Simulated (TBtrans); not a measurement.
# Eigenchannels: Ti chain with two Mg atoms in line

The transmission of a Ti chain with two Mg atoms in line is taken apart here into eigenchannels, independent ways through the junction (PBE in SIESTA and TBtrans, SZP basis). They are numbered by size at each energy, so that one number can stand for different waves at different energies. The atoms stand where they were built, without relaxation. Both spins are treated alike.

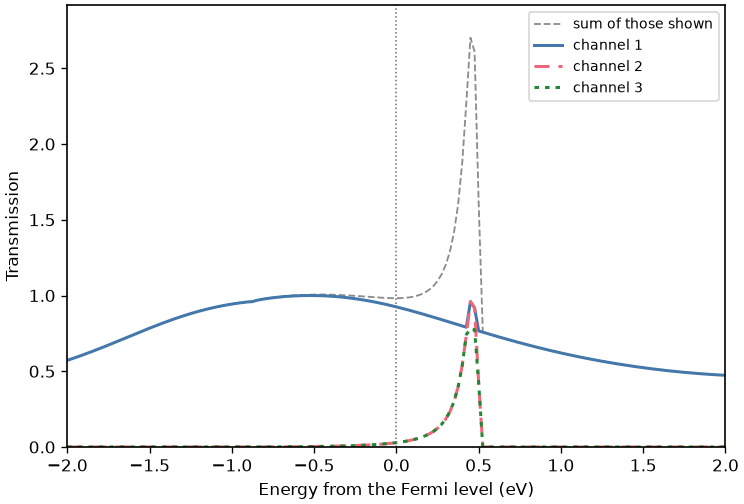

At the Fermi level channel 1, channel 2 and channel 3 pass 0.92, 0.03 and 0.03 of an electron wave for each spin; at low temperature one of them carries about 95 % of the current. In this window channel 2 passes more than a tenth only between 0.23 and 0.50 eV. The leads are straight, evenly spaced chains, which a free chain of such atoms needn't be.

Values given without a source come from calculations.

The run (TBtrans, transmission, PBE, MgTi6, 14 atoms, k-mesh 1×1×2, basis SZP, transverse mesh 1×1) took 1.4 s on 4 MPI ranks of Arm Neoverse V1, shared host. The earlier runs whose files it reads are not counted.
